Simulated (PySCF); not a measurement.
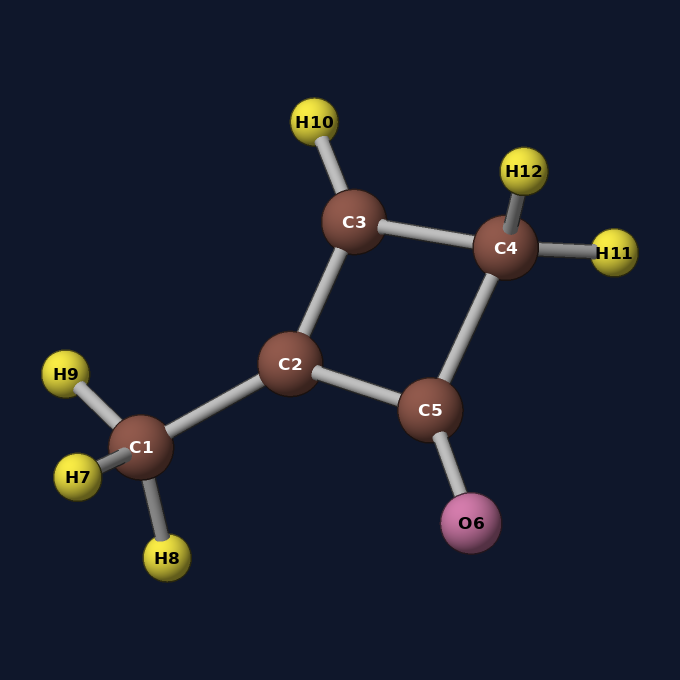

The questions are on Mulliken charges. The computed structure is the end point of a GFN2-xTB optimisation. No frequency run is at hand to confirm it as a minimum. Level of theory: PBE0/pcSseg-1, gas phase (PySCF 2.14.0).

### Which atom carries the highest charge (most positive or least negative)?

C5 (0.23 e).

### And the lowest?

O6 (−0.33 e).

List the Mulliken charges.

```
atom  value (e)
  C1      −0.12
  C2      −0.24
  C3      −0.16
  C4      −0.14
  C5       0.23
  O6      −0.33
  H7       0.14
  H8       0.14
  H9       0.12
 H10       0.07
 H11       0.15
 H12       0.15
```

Mulliken values depend strongly on the basis set and can even reverse the polarity of a bond.

Cost: the PBE0/pcSseg-1 NMR shielding run behind this (12 atoms in its input) took 14 s on one thread (processor not recorded).
